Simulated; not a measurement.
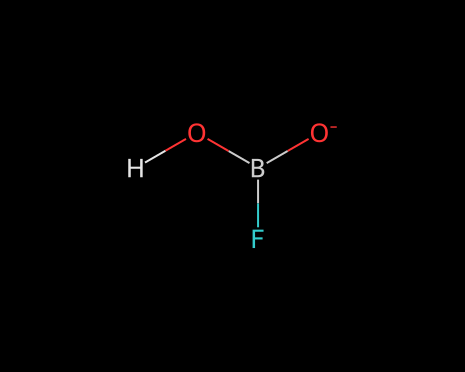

Figure made from data computed with an electronic-structure code.

A structural formula. Charge −1, singlet.

### Write the SMILES.

[O-]B(O)F

### What is the molecular formula?

BFHO2, charge -1.

### An optimisation with PBE0-D4/def2-TZVPD gave a structure of which point group?

Cs.

The PBE0-D4/def2-TZVPD relaxation behind this (5 atoms in its input) needed 17 s (wall time) on 2 threads of Intel Xeon Platinum 8488C. The host was shared with other jobs. The program was a development build.
